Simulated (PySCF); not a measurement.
## Run report: C₂H₂O, single-point calculation

- system: C₂H₂O, multiplicity 3
- method: PBE0/aug-cc-pVDZ, UKS (PySCF 2.14.0)

The geometry is that of the parent species in another charge or spin state. The geometry comes from this level: PBE0-D4/def2-TZVP.

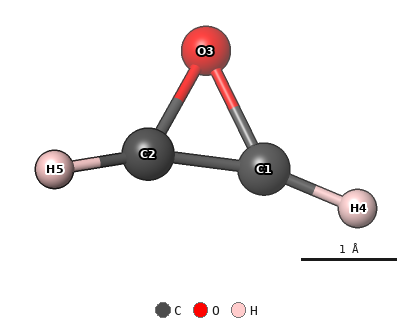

*The structure (ball-and-stick view, seen at a tilt; atoms are numbered from 1 in the order of the input).*

Bond lengths as drawn: C–C 1.26 Å, C–H 1.07 Å and C–O 1.48 Å.

## Input (job.py)
```python
from pyscf import gto, dft

mol = gto.M(
    atom=[
    ('C', (-0.550820, -0.179980, -0.281690)),
    ('C', (0.460490, 0.413850, 0.178260)),
    ('O', (0.401180, -1.038480, 0.459010)),
    ('H', (-1.479160, -0.375050, -0.779730)),
    ('H', (1.168330, 1.179640, 0.424140)),
],
    verbose=3,
    max_memory=1860,
    spin=2,
    basis='aug-cc-pvdz',
)

myscf = dft.UKS(mol)
myscf.xc = 'pbe0'
myscf.conv_tol = 1e-10
myscf.grids.level = 5
myscf.kernel()
if not myscf.converged:
    myscf = myscf.newton().run(myscf.mo_coeff, myscf.mo_occ)

energy = myscf.e_tot
print('E(%s) = %.9f' % ('PBE0', energy))
```

Launch command:
```bash
OMP_NUM_THREADS=1 python job.py
```

## Log
```
WARN: HOMO -0.0555751452095743 >= LUMO -0.246941317173937

converged SCF energy = -152.227738309689  <S^2> = 2.0080971  2S+1 = 3.0053932
E(PBE0) = -152.227738310
```

## Summary

| quantity | value |
| --- | --- |
| outcome | converged |
| total energy | −152.227738 hartree |
| basis functions | 87 |
| ⟨S²⟩ | 2.008 |
| dipole moment | 1.42 D |
| hardware | 1 thread of Arm Neoverse V2, 24 GiB of memory available, shared host |
| wall time | 17 s |
| peak memory | 0.44 GiB |
